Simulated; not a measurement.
# Simulated STM of 1T-HgClI, 2 layers, AB

Wanted: filled- and empty-state images of 1T-HgClI, 2 layers, AB.

Method: plane-wave DFT, PBE-D4, built-in PAW, in the first sound run; inputs show where later runs differ.

## (1) Starting point

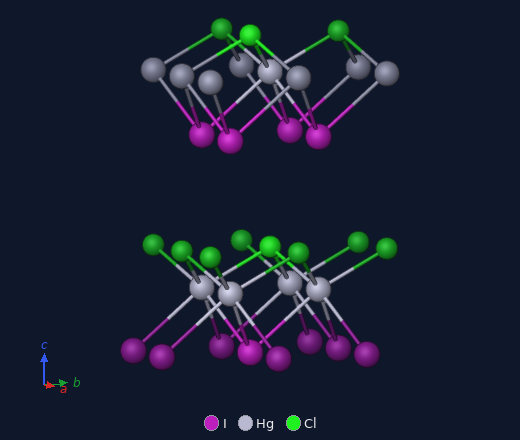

The cell as given, from the side, with the c axis up (iodine pink, mercury light grey, chlorine green). Some periodic images of atoms are drawn too.

The cell holds 6 atoms: 2 I, 2 Hg and 2 Cl. Its edges and angles: a = 3.451 Å, b = 3.451 Å, c = 49.011 Å, α = 90.0°, β = 90.0°, γ = 120.0°. Vacuum lies along c.

Coordinates:

```cif
data_structure
_symmetry_space_group_name_H-M 'P 1'
_symmetry_Int_Tables_number 1
_cell_length_a 3.4508
_cell_length_b 3.4508
_cell_length_c 49.0112
_cell_angle_alpha 90.000
_cell_angle_beta 90.000
_cell_angle_gamma 120.000
_cell_volume 505.44
loop_
_atom_site_label
_atom_site_type_symbol
_atom_site_fract_x
_atom_site_fract_y
_atom_site_fract_z
_atom_site_occupancy
I1 I 0.66667 0.33333 0.40807 1
Hg2 Hg 0.00000 0.00000 0.44415 1
Cl3 Cl 0.33333 0.66667 0.46735 1
I4 I 0.00000 0.00000 0.53265 1
Hg5 Hg 0.33333 0.66667 0.56873 1
Cl6 Cl 0.66667 0.33333 0.59193 1
```

## (2) Relaxing the slab

The starting cell is a guess, so the in-plane lattice and the atoms are relaxed first, with the slab cut off from its images along the normal.

input.yaml reads:

```yaml
crystal:
  lattice:
    - [3.450814, 0.0, 0.0]
    - [-1.725407, 2.9884925877, 0.0]
    - [0.0, 0.0, 49.0112202395]
  atoms:
    - { symbol: I, position: [0.6666666667, 0.3333333333, 0.4080698237] }
    - { symbol: Hg, position: [0.0, 0.0, 0.4441530017] }
    - { symbol: Cl, position: [0.3333333333, 0.6666666667, 0.4673544141] }
    - { symbol: I, position: [0.0, 0.0, 0.5326455859] }
    - { symbol: Hg, position: [0.3333333333, 0.6666666667, 0.5687287639] }
    - { symbol: Cl, position: [0.6666666667, 0.3333333333, 0.5919301763] }
  periodic: [true, true, false]
kpoints:
  mp_grid: { grid: [9, 9, 1] }
hamiltonian:
  xc: pbe
  dispersion: d4
scf:
  occupations: { method: fermi_dirac, width: 0.05 }
  convergence: { dr2_threshold: 1.0e-09 }
relax:
  f_tol: 0.015
  max_steps: 90
  cell: {}
output:
  write_potential: true
  write_density: true
  volumetric_format: npy
```

Command:

```
$ dft run input.yaml --threads 2 --pin off --max-ram 3072MiB --backend cpu --events-out ev --progress --plain --runs-dir out
```

Numbers of over 12 decimals in the logs are rounded to 6 here.

What it wrote:

```text
Warning: relax.cell: scf.convergence.dr2_threshold = 1e-9 eV is looser than the 1.66008858957e-10 eV advised for a relaxation that steers and ends on the stress (1e-10 eV for each atom of the cell: 6, times the square of relax.cell.stress_2d_tol = 0.05 N/m over 19.0 Å (the atoms' height at the walk's start and 5 Å past either face), 2.630e-2 GPa, over a crystal's default 0.05). What an SCF threshold leaves in a stress goes as its square root, and in the free energy as the threshold itself, and one threshold admits the most on a small cell: [figures from the program's tests cut] Set scf.convergence.dr2_threshold to 1.66008858957e-10 eV or tighter. [rest of the remark cut]
Engine: dft, x86_64-unknown-linux-gnu
Pseudopotentials: kind: paw
Pseudopotential: I, paw, valence charge 17, recommended cutoff 420 eV (normal), I.paw
Pseudopotential: Hg, paw, valence charge 20, recommended cutoff 420 eV (normal), Hg.paw
Pseudopotential: Cl, paw, valence charge 7, recommended cutoff 420 eV (normal), Cl.paw
Functional definition: PBE
  parameter kappa = 0.804
  parameter beta = 0.066725
  exchange = pbe_x(kappa = kappa, mu = beta*pi^2/3)
  correlation = pbe_c(beta = beta)
Crystal: 6 atoms, lattice volume = 505.440 Å³
Basis set: ecut = 420 eV, 9787 PW (Γ), exchange–correlation on 48×48×720 points (8 copies of the dense FFT grid, shifted against one another)
Bands: 53, of which v1, the nominal top of the filled ones, is band 44 counted from 1 (43 counted from 0)
Symmetry: 6 space group operations
Space group: P3m1 (ITA 156), of the structure as read, at distance tolerance 8.0e-5 Å
k-points: 12 of 81 (time reversal used)
Non-local potential: I, projectors of the file, l = 0: 2, l = 1: 2, l = 2: 2, l = 3: 2
Non-local potential: Hg, projectors of the file, l = 0: 3, l = 1: 2, l = 2: 2, l = 3: 1
Non-local potential: Cl, projectors of the file, l = 0: 2, l = 1: 2, l = 2: 2
PAW form: soft (Blöchl's): semilocal exchange-correlation on the pseudo side does not see the compensation charge
PAW one-centre angular grid: I, 590 points (default); XC on 64 Gauss nodes
PAW one-centre angular grid: Hg, 590 points (default); XC on 64 Gauss nodes
PAW one-centre angular grid: Cl, 110 points (default); XC on 64 Gauss nodes
Initial density: superposition of atomic densities (neutral atoms: chi_scale 0, normalization atom), corrected by the library's trained network
Initial wavefunctions: pseudopotential atomic-orbital guess
Functional: x = pbe(κ = 0.804, μ = 0.219515), c = pbe(β = 0.066725)
SCF iter   1: F=—  HF=-44807.747936 eV  |F-HF|=—  |Δ(HF+E_count)|=         —  Δρ=2.49e-3  dr2=9.07e-2  ethr=1.77e-3  ⟨swp⟩=20.4  Hψ=5015  notcnv=0  defer=12
preconditioner: auto → LDOS  [insulator: Δε(μ)=0.359 eV  Ē_g=12.516 eV  σ=0.050 eV  W_gap=0.94  n_scr=30 (ndim 8)  ℏωp=11.9 eV  f_vac=0.742  D(μ)=0.09/eV (n_scr^D=2)  ε∞_Penn≈1.9  β→1.0]
SCF iter   2: F=—  HF=-44807.782831 eV  |F-HF|=—  |Δ(HF+E_count)|=   3.49e-2  Δρ=3.13e-3  dr2=2.87e-1  ethr=1.03e-4  ⟨swp⟩=5.2  Hψ=1852  notcnv=0  defer=31
SCF iter   3: F=—  HF=-44807.738444 eV  |F-HF|=—  |Δ(HF+E_count)|=   4.44e-2  Δρ=8.58e-4  dr2=2.02e-2  ethr=1.03e-4  ⟨swp⟩=6.2  Hψ=1653  notcnv=0  defer=31
SCF iter   4: F=—  HF=-44807.735003 eV  |F-HF|=—  |Δ(HF+E_count)|=   3.44e-3  Δρ=3.05e-4  dr2=1.86e-3  ethr=2.29e-5  ⟨swp⟩=4.1  Hψ=1467  notcnv=0  defer=31
SCF iter   5: F=—  HF=-44807.734737 eV  |F-HF|=—  |Δ(HF+E_count)|=   2.66e-4  Δρ=1.17e-4  dr2=1.86e-4  ethr=2.11e-6  ⟨swp⟩=3.3  Hψ=1182  notcnv=0  defer=31
SCF iter   6: F=—  HF=-44807.734714 eV  |F-HF|=—  |Δ(HF+E_count)|=   2.29e-5  Δρ=4.46e-5  dr2=4.79e-5  ethr=2.12e-7  ⟨swp⟩=3.5  Hψ=1306  notcnv=0  defer=31
SCF iter   7: F=—  HF=-44807.734720 eV  |F-HF|=—  |Δ(HF+E_count)|=   5.67e-6  Δρ=1.13e-5  dr2=6.65e-6  ethr=5.44e-8  ⟨swp⟩=3.0  Hψ=1149  notcnv=0  defer=31
SCF iter   8: F=—  HF=-44807.734581 eV  |F-HF|=—  |Δ(HF+E_count)|=   1.39e-4  Δρ=4.57e-6  dr2=5.04e-7  ethr=7.56e-9  ⟨swp⟩=3.2  Hψ=1161  notcnv=0  defer=31
SCF iter   9: F=—  HF=-44807.734581 eV  |F-HF|=—  |Δ(HF+E_count)|=   2.87e-9  Δρ=1.86e-6  dr2=8.31e-8  ethr=5.73e-10  ⟨swp⟩=3.0  Hψ=1243  notcnv=0  defer=31
SCF iter  10: F=—  HF=-44807.734581 eV  |F-HF|=—  |Δ(HF+E_count)|=   1.40e-8  Δρ=6.90e-7  dr2=4.70e-9  ethr=9.44e-11  ⟨swp⟩=3.1  Hψ=1031  notcnv=0  defer=31
SCF iter  11: F=-44807.734581 eV  HF=-44807.734581 eV  |F-HF|=2.76e-9  |Δ(HF+E_count)|=   8.48e-9  Δρ=2.90e-7  dr2=6.33e-10  ethr=1.14e-12  ⟨swp⟩=14.0  Hψ=5283  notcnv=0
SCF 1 converged in 11 iterations: F = -44807.734581 eV  dr2 = 6.33e-10
  greatest PAW one-centre occupation: 1.000 electrons in one spin orbital (limit 2), on the Hg atom at site 1 (counted from 0), in its partial waves of l = 0
relax step   1: F+E_penalty+E_count = -44807.73458064 eV  Δ(F+E_penalty+E_count) = +0.000e0 eV  max|allowed force component| = 6.535e0 eV/Å  Δτ_max = 0.0000 Å  P = +67.953 N/m  Ω = 505.440 Å³  fix = [c, alpha, beta]  reactions: c +0.000 N/m  (11 SCF iters, accepted)
Crystal: 6 atoms, lattice volume = 531.707 Å³
Basis set: ecut = 420 eV, 10333 PW (Γ), exchange–correlation on 48×48×720 points (8 copies of the dense FFT grid, shifted against one another)
Initial density: handed on by an earlier stage of this run
Initial wavefunctions: those handed on with the density
iter 1 solved again at ethr=4.18e-4 eV; its pass at ethr=3.10e-3 eV (dr2=3.68e-1 eV) is discarded
SCF iter   1: F=—  HF=-44812.188162 eV  |F-HF|=—  |Δ(HF+E_count)|=         —  Δρ=4.30e-3  dr2=3.82e-1  ethr=4.18e-4  ⟨swp⟩=4.7  Hψ=4352  notcnv=0
preconditioner: auto → LDOS  [insulator: Δε(μ)=0.170 eV  Ē_g=11.802 eV  σ=0.050 eV  W_gap=0.52  n_scr=30 (ndim 8)  ℏωp=11.6 eV  f_vac=0.736  D(μ)=1.42/eV (n_scr^D=10)  ε∞_Penn≈2.0  β→1.0]
SCF iter   2: F=—  HF=-44812.179575 eV  |F-HF|=—  |Δ(HF+E_count)|=   8.59e-3  Δρ=2.55e-3  dr2=9.60e-2  ethr=4.18e-4  ⟨swp⟩=4.2  Hψ=1454  notcnv=0  defer=9
SCF iter   3: F=—  HF=-44812.167975 eV  |F-HF|=—  |Δ(HF+E_count)|=   1.16e-2  Δρ=1.48e-3  dr2=3.03e-2  ethr=1.09e-4  ⟨swp⟩=3.5  Hψ=1428  notcnv=0  defer=32
SCF iter   4: F=—  HF=-44812.160743 eV  |F-HF|=—  |Δ(HF+E_count)|=   7.23e-3  Δρ=5.75e-4  dr2=4.71e-3  ethr=3.44e-5  ⟨swp⟩=3.2  Hψ=1237  notcnv=0  defer=32
SCF iter   5: F=—  HF=-44812.159939 eV  |F-HF|=—  |Δ(HF+E_count)|=   8.04e-4  Δρ=1.37e-4  dr2=8.96e-4  ethr=5.36e-6  ⟨swp⟩=3.2  Hψ=1273  notcnv=0  defer=32
SCF iter   6: F=—  HF=-44812.159839 eV  |F-HF|=—  |Δ(HF+E_count)|=   1.00e-4  Δρ=4.37e-5  dr2=1.02e-4  ethr=1.02e-6  ⟨swp⟩=3.1  Hψ=967  notcnv=0  defer=32
[...]
relax step  11: F+E_penalty+E_count = -44815.50070552 eV  Δ(F+E_penalty+E_count) = -5.711e-3 eV  max|allowed force component| = 1.903e-2 eV/Å  Δτ_max = 0.0741 Å  P = -0.065 N/m  Ω = 728.147 Å³  energy of the carried Pulay correction = -1.575e-3 eV  fix = [c, alpha, beta]  reactions: c -0.000 N/m  (10 SCF iters, accepted)
relax step  12: F+E_penalty+E_count = -44815.50116425 eV  Δ(F+E_penalty+E_count) = -4.587e-4 eV  max|allowed force component| = 2.313e-3 eV/Å  Δτ_max = 0.0232 Å  P = -0.003 N/m  Ω = 727.315 Å³  energy of the carried Pulay correction = -1.540e-3 eV  fix = [c, alpha, beta]  reactions: c -0.000 N/m  (9 SCF iters, accepted)
Basis set: ecut = 420 eV, 14011 PW (Γ), exchange–correlation on 60×60×720 points (8 copies of the dense FFT grid, shifted against one another)
iter 1 solved again at ethr=1.33e-6 eV; its pass at ethr=3.10e-3 eV (dr2=1.17e-3 eV) is discarded
SCF iter   1: F=—  HF=-44815.475564 eV  |F-HF|=—  |Δ(HF+E_count)|=         —  Δρ=3.07e-4  dr2=2.07e-5  ethr=1.33e-6  ⟨swp⟩=5.7  Hψ=6686  notcnv=0  defer=1
preconditioner: auto → Resta (q_TF=auto, 1.919 Å⁻¹)  ε∞=1.9  [insulator: Δε(μ)=0.850 eV  Ē_g=10.588 eV  σ=0.050 eV  W_gap=1.00  n_scr=106 (ndim 8)  ℏωp=9.9 eV  f_vac=0.738  D(μ)=0.00/eV (n_scr^D=0)  ε∞_Penn≈1.9  vacuum switching on, ρ_ref=8.1e-3 e/Å³]
SCF iter   2: F=—  HF=-44815.493479 eV  |F-HF|=—  |Δ(HF+E_count)|=   1.79e-2  Δρ=1.54e-4  dr2=6.48e-6  ethr=2.35e-8  ⟨swp⟩=3.7  Hψ=1507  notcnv=0  defer=1
SCF iter   3: F=—  HF=-44815.500683 eV  |F-HF|=—  |Δ(HF+E_count)|=   7.20e-3  Δρ=5.75e-5  dr2=4.55e-6  ethr=7.37e-9  ⟨swp⟩=3.8  Hψ=1255  notcnv=0  defer=2
SCF iter   4: F=—  HF=-44815.502224 eV  |F-HF|=—  |Δ(HF+E_count)|=   1.54e-3  Δρ=1.56e-5  dr2=7.49e-7  ethr=5.17e-9  ⟨swp⟩=2.8  Hψ=974  notcnv=0  defer=3
SCF iter   5: F=—  HF=-44815.502402 eV  |F-HF|=—  |Δ(HF+E_count)|=   1.78e-4  Δρ=4.45e-6  dr2=5.04e-8  ethr=8.51e-10  ⟨swp⟩=2.8  Hψ=971  notcnv=0  defer=4
SCF iter   6: F=—  HF=-44815.502429 eV  |F-HF|=—  |Δ(HF+E_count)|=   2.76e-5  Δρ=9.86e-7  dr2=9.57e-9  ethr=5.72e-11  ⟨swp⟩=3.2  Hψ=1264  notcnv=0  defer=6
SCF iter   7: F=—  HF=-44815.502432 eV  |F-HF|=—  |Δ(HF+E_count)|=   2.58e-6  Δρ=4.04e-7  dr2=7.05e-9  ethr=1.09e-11  ⟨swp⟩=3.1  Hψ=1013  notcnv=0  defer=6
iter 8 met the thresholds in force, and the SCF goes on: an eigenvalue changes by 4.49 meV, over its tolerance of 1.14 meV (output.eigenvalues, Limitations)
SCF iter   8: F=-44815.502432 eV  HF=-44815.502432 eV  |F-HF|=4.37e-8  |Δ(HF+E_count)|=   1.41e-7  Δρ=1.62e-7  dr2=5.69e-10  ethr=1.14e-12  ⟨swp⟩=29.8  Hψ=5695  notcnv=0
iter 9 met the thresholds in force, and the SCF goes on: an eigenvalue changes by 2.90 meV, over its tolerance of 1.04 meV (output.eigenvalues, Limitations)
SCF iter   9: F=-44815.502432 eV  HF=-44815.502432 eV  |F-HF|=4.86e-9  |Δ(HF+E_count)|=   3.97e-8  Δρ=5.00e-8  dr2=4.55e-11  ethr=1.00e-12  ⟨swp⟩=10.6  Hψ=3730  notcnv=0
Mixer restart at iter 9: flushing history
SCF iter  10: F=-44815.502432 eV  HF=-44815.502432 eV  |F-HF|=1.32e-9  |Δ(HF+E_count)|=   4.53e-9  Δρ=1.02e-7  dr2=9.76e-10  ethr=1.00e-12  ⟨swp⟩=9.0  Hψ=3825  notcnv=0
SCF 13 converged in 10 iterations: F = -44815.502432 eV  dr2 = 9.76e-10
relax step  13: F+E_penalty+E_count = -44815.50243199 eV  Δ(F+E_penalty+E_count) = -1.268e-3 eV  max|allowed force component| = 2.337e-3 eV/Å  Δτ_max = 0.0000 Å  P = -0.016 N/m  Ω = 727.315 Å³  fix = [c, alpha, beta]  reactions: c -0.000 N/m  stress off target by 1.57e-2 N/m on what of the cell is left free  SCF on the basis re-selected at this cell (its energy is not comparable with the rows above)  (10 SCF iters)
basis re-selected at this cell: Δ(F+E_penalty+E_count) = -1.268e-3 eV, ΔP = -0.013 N/m vs the last step (what re-selecting the basis moved, of the pressure what is left beyond the Pulay correction that the steps carried, after the strain that the cell walked since its last selection, with what the two solves' SCF thresholds leave and, on support functions, any second-order correction that the steps lacked; it is no measure of the basis error at this ecutwfc). The dense FFT grid was sized anew with the basis: this SCF ran on 30×30×360 points, the steps before it on 27×27×360, so part of this shift can come from that change (see relax.cell in the input reference). [rest of the remark cut]
WARN: The output density's exchange-correlation potential varies sharply where the density is thin. Do not read a vacuum level from v_tot or v_xc, or from such a field of the output density. On a cell that repeats whose density bears no net charge and no dipole along the vacuum's axis use v_es (v_loc + v_h of the components); under efield.dipole_correction with no amplitude use v_es + v_field, which holds any externa [...]
SCF converged after 10 iterations
an eigenvalue changed by more than its tolerance at an iteration that met the thresholds in force, so the SCF went on 2 times, its first undamped step at iteration 9: the last check found none over its tolerance
Free energy (F): -44815.502432 eV
Harris-Foulkes:  -44815.502432 eV  (|F-HF|=1.32e-9)
Internal energy: -44815.502417 eV  (E = F + TS)
E sigma→0 (E₀):  -44815.502425 eV
Entropy (-TS):   -0.000015 eV (-0.002 meV/atom)
Fermi energy:    -5.574445 eV
--- Per-component energies (eV) ---
  E_band       = -2911.494986
  E_kinetic    = 1901.878004
  E_local      = -406292.091214  (includes V_loc(G=0)·N_el)
  E_nonlocal   = 24.334758
  E_hartree    = 202090.251860
  E_xc         = -907.106303
  E_vxc        = -1020.291305  (∫ρ·V_xc dr)
  E_paw        = -30838.965547  (= ΣΔE_a)
  E_vpaw       = -1705.834316  (= ΣTr[D̂ρ^β])
  E_aug_tail   = 0.002075  (compensation charges beyond the density's cutoff)
  E_ewald      = 189207.790964
  E_disp       = -1.597014  (pairwise vdW)
  E_smearing   = -0.000015  (= −TS)
  E_closure    = 0.000000  (closes the sum)
  Σ components = -44815.502432   (vs F -44815.502432, Δ=0.00e0)
--- Forces (eV/Å), atoms counted from 1 ---
  atom   1  I     -0.00000000    -0.00000000    -0.00063531
  atom   2  Hg    -0.00000000    -0.00000000     0.00119641
  atom   3  Cl     0.00000000     0.00000000     0.00030706
  atom   4  I      0.00000000    -0.00000000    -0.00001019
  atom   5  Hg     0.00000000    -0.00000000    -0.00233702
  atom   6  Cl    -0.00000000     0.00000000     0.00148087
  max |Σ_I F_I| component: 1.83e-6 eV/Å
--- 2D stress c σ (N/m, compression-positive) ---
       -0.015704      -0.000000       0.000000
       -0.000000      -0.015704       0.000000
        0.000000       0.000000      -0.000000
  P = ½ c Tr σ = -0.0157 N/m
--- Band table (eV; the first three rows and the last of 12) ---
  k-point 0: bands = [... 40 lower, -6.6989, -6.6989, -6.0117, -6.0117, -5.1595, -4.1785, -2.0227, -1.2881, ... 5 higher]
  k-point 1: bands = [... 40 lower, -7.1431, -6.7725, -6.4322, -6.0830, -4.8678, -4.0148, -1.6018, -1.0722, ... 5 higher]
  k-point 2: bands = [... 40 lower, -7.4582, -6.9239, -6.9137, -6.2274, -4.5940, -3.8694, -1.4974, -0.7583, ... 5 higher]
  k-point 11: bands = [... 40 lower, -7.8636, -7.4076, -7.1227, -6.6641, -4.6060, -3.8652, -0.6466, -0.1938, ... 5 higher]
  the weakly bound empty levels are not read free of the cell's end (no_gap_told)
--- Relaxed structure (11 steps of the walk, 11 accepted, 2 SCFs on fresh bases) ---
  F+E_penalty+E_count = -44815.50243199 eV   max|allowed force component| = 2.337e-3 eV/Å   (the final SCF, on the basis selected at the relaxed cell)
  cell:  # Å, volume = 727.3153 Å³
    - [4.139504, 0, 0]
    - [-2.069752, 3.584916, 0]
    - [0, 0, 49.0112202395]
  atoms:
    - { symbol: I, position: [0.666667, 0.333333, 0.404038] }
    - { symbol: Hg, position: [0, 0, 0.440761] }
    - { symbol: Cl, position: [0.333333, 0.666667, 0.469005] }
    - { symbol: I, position: [0, 0, 0.532495] }
    - { symbol: Hg, position: [0.333333, 0.666667, 0.569071] }
    - { symbol: Cl, position: [0.666667, 0.333333, 0.597512] }
```

Run time: 2.6 min. Hardware: 2 threads of Intel Xeon Platinum 8559C (Emerald Rapids), shared host; peak memory 1.1 GiB; 5.1 min of CPU time.

Relaxation path:

| step | energy less that of the first step (eV) | largest force component (eV/Å) | volume (Å³) |
| --- | --- | --- | --- |
| 1 | 0.0000 | 6.5355 | 505.44 |
| 2 | -4.4251 | 3.3513 | 531.71 |
| 3 | -6.5126 | 1.4678 | 583.41 |
| 4 | -7.3902 | 0.5250 | 637.60 |
| 5 | -7.6025 | 0.2911 | 695.63 |
| 6 | -7.6223 | 0.1550 | 690.43 |
| 7 | -7.6278 | 0.0129 | 690.01 |
| 8 | -7.6279 | 0.0081 | 689.75 |
| 9* | -7.7245 | 0.0067 | 689.75 |
| 10 | -7.7604 | 0.0499 | 713.55 |
| 11 | -7.7661 | 0.0190 | 728.15 |
| 12 | -7.7666 | 0.0023 | 727.32 |
| 13* | -7.7679 | 0.0023 | 727.32 |

Relaxation steps marked * repeat the geometry before them on a plane-wave basis chosen anew for their cell, so energy and pressure can jump there.

The run keeps the 6 symmetry operations that it works with, so distortions that break them were not tested.

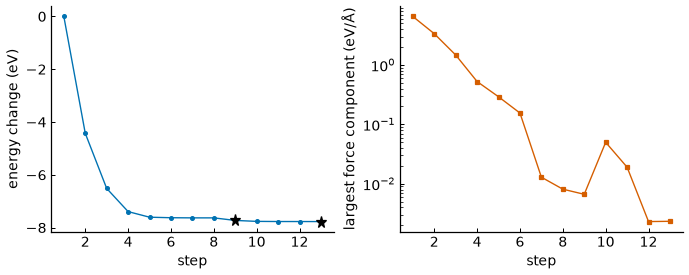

Energy and largest force along the relaxation. Stars mark steps on a basis chosen anew.

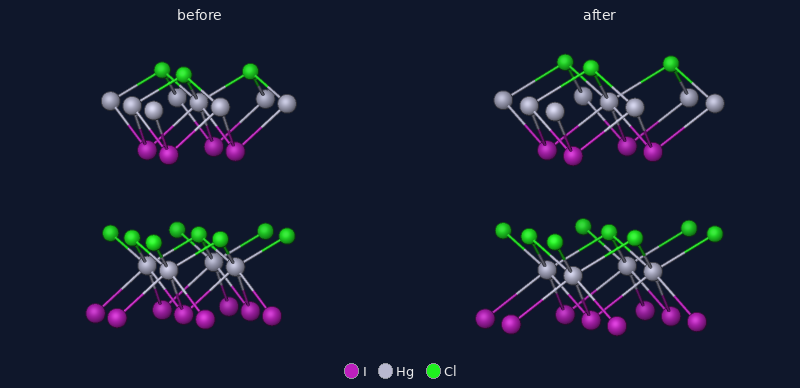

Before and after, at one scale.

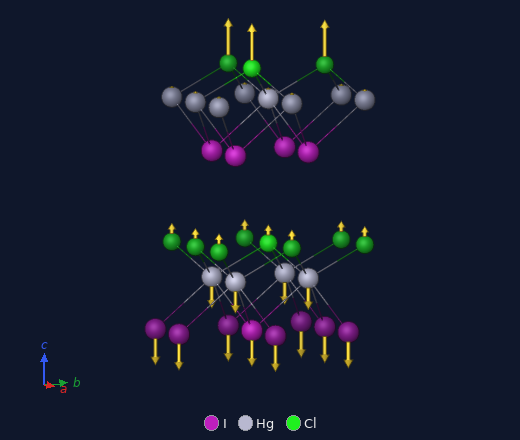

Displacements in the relaxation, exaggerated, measured against the changing cell; the longest in the cell stands for 0.27 Å. Some periodic images of atoms are drawn too.

| cell as run | before | after | change |
| --- | --- | --- | --- |
| a (Å) | 3.451 | 4.140 | +20.0 % |
| b (Å) | 3.451 | 4.140 | +20.0 % |

The atoms that moved most (Å, along periodic axes as changes of fractional coordinates times the final cell, across vacuum about the mean position):

| atom | dx | dy | dz | length |
| --- | --- | --- | --- | --- |
| Cl6 | 0.000 | 0.000 | 0.274 | 0.274 |
| I1 | 0.000 | 0.000 | -0.198 | 0.198 |
| Hg2 | 0.000 | 0.000 | -0.166 | 0.166 |
| Cl3 | 0.000 | 0.000 | 0.081 | 0.081 |
| Hg5 | 0.000 | 0.000 | 0.017 | 0.017 |
| I4 | 0.000 | 0.000 | -0.007 | 0.007 |

Final coordinates:

```xyz
6
Lattice="4.1395 0.0000 0.0000 -2.0698 3.5849 0.0000 0.0000 0.0000 49.0112" Properties=species:S:1:pos:R:3
I     2.0698    1.1950   19.8024
Hg    0.0000    0.0000   21.6022
Cl    0.0000    2.3899   22.9865
I     0.0000    0.0000   26.0982
Hg    0.0000    2.3899   27.8909
Cl    2.0698    1.1950   29.2848
```

The lattice constant a goes from 3.451 to 4.140 Å.

(Continued in part 2 of 3.)

[Logs are printed without paths, hosts, clocks, repeated set-up lines and the standing remarks that a program may print on its own settings, such as how far it seeks lower states.]

[Hosts, paths, dates, database ids (printed as entryN), source tags and the programs' standing remarks are cut or masked in the printed files.]
